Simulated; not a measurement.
# NPSi2: what the fields show

Input file:

```
crystal:
  periodic: [false, false, false]
  atoms:
    - {symbol: N, position_ang: [0.451351, 0.173083, -0.353368]}
    - {symbol: P, position_ang: [-1.299516, 1.229953, 0.196262]}
    - {symbol: Si, position_ang: [0.635340, 1.869335, -0.725873]}
    - {symbol: Si, position_ang: [0.109255, -0.077011, 1.340828]}
basis:
  gaussian: {orbitals: def2-TZVPD}
hamiltonian: {xc: {name: PBE0}}
output: {forces: true, orbitals: {seedname: orbitals}}
```

Command:

```sh
dft run input.yaml --threads 1 --pin off --max-ram 2610MiB --events-out events.jsonl --progress --plain --runs-dir runs
```

Geometry: PBE0-D3(BJ)/def2-SVP.

All numbers below come from isolated molecule in a Gaussian basis; Kohn-Sham density functional theory, functional PBE0.

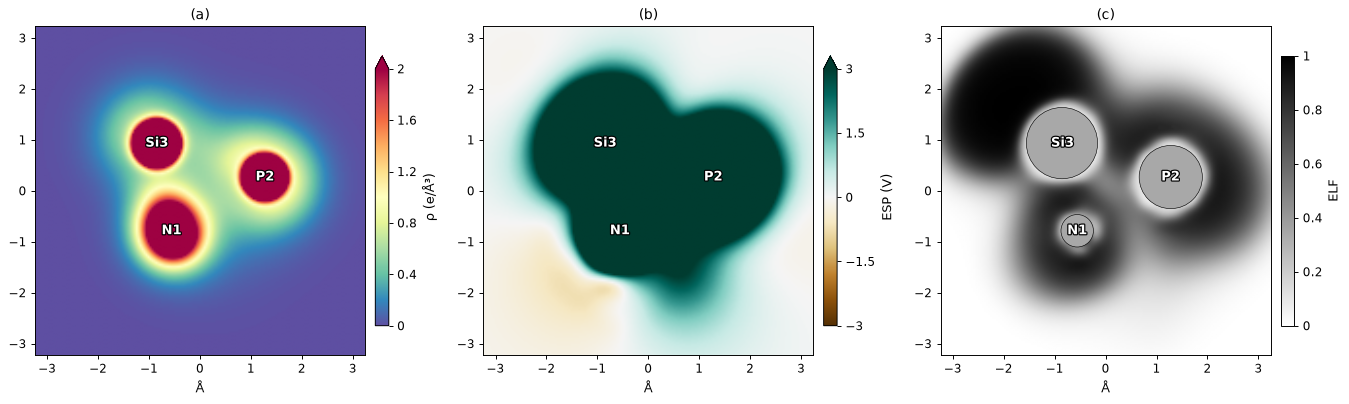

Figure 1. (a) total electron density; (b) electrostatic potential; (c) electron localisation function on the plane of atoms N1, Si3 and P2. Grey discs cover the atomic cores in the ELF map.

**Describe what can be read from this map.**

The section cuts through N, P and Si sites. Si–N (1.75 Å): ρ is about 1 e/Å³ halfway; the ELF peaks at about 0.85 between the atoms; a polar covalent bond. Si–P (2.24 Å): ρ is about 0.62 e/Å³ halfway; the ELF peaks at about 0.75 between the atoms, as expected for a covalent bond. The ELF also peaks beside N1, P2 and Si3, away from the bonds: lone-pair regions. In this plane, outside the dense part of the molecule, the potential is most negative (−0.8 V) near N1.

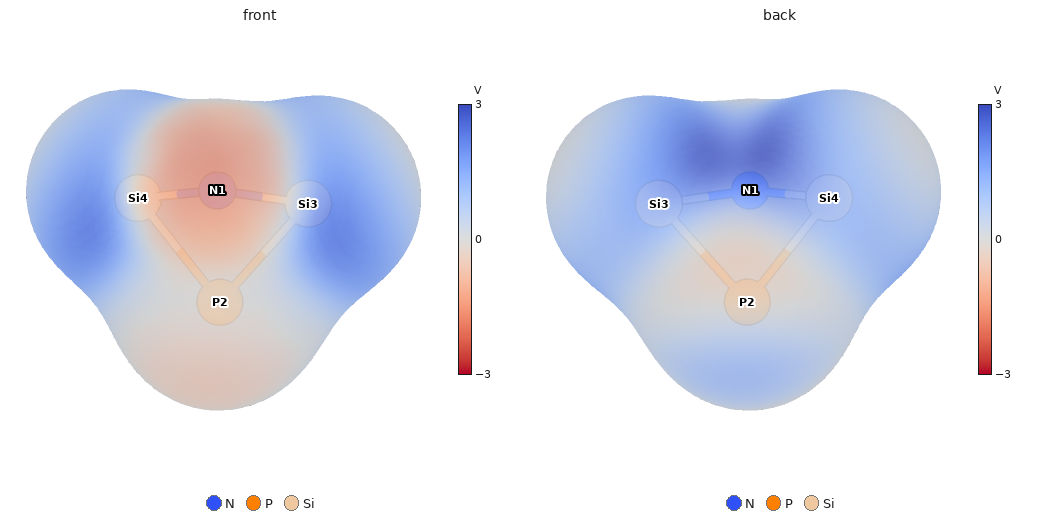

Figure 2. The molecular electrostatic potential painted on the density surface at 0.004 e/bohr³, seen from the front and from behind; red is negative and blue positive.

**Where is the surface potential most negative and most positive?**

The most negative region (about −1.3 V, or −30 kcal/mol for a unit charge) lies over N1, the most positive (about +2.5 V, or +58 kcal/mol for a unit charge) over Si3 and Si4. N1 is a likely acceptor of a hydrogen bond.

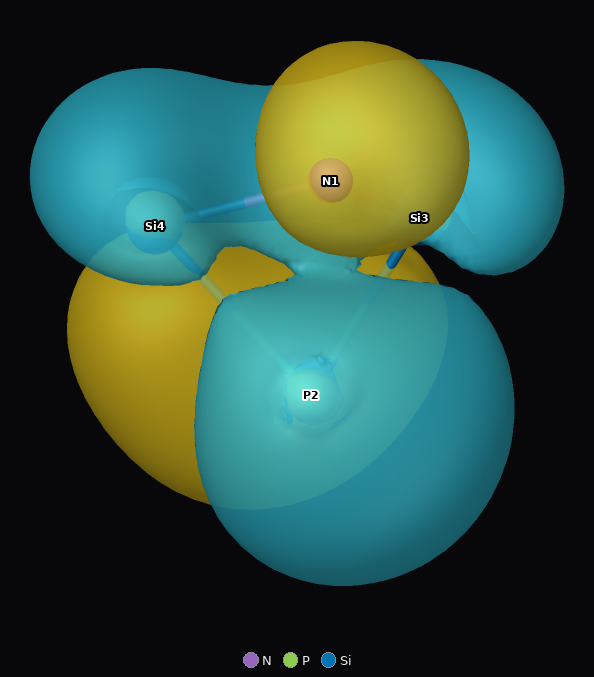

Figure 3. The HOMO at ±0.06 Å⁻³ᐟ² (yellow and cyan are the two phases), seen at a tilt.

**What is the character of this orbital?**

It lies mainly on P2 (about 55 %), N1 (about 20 %), Si3 (about 15 %) and Si4 (about 15 %); largely a combination of lone pairs on P2 and N1. Its energy is −6.28 eV.

Time and hardware: the run behind this (4 atoms in its input) needed 7.8 s (wall time) on one thread of Arm Neoverse V1. The host was shared with other jobs. The program was a development build.
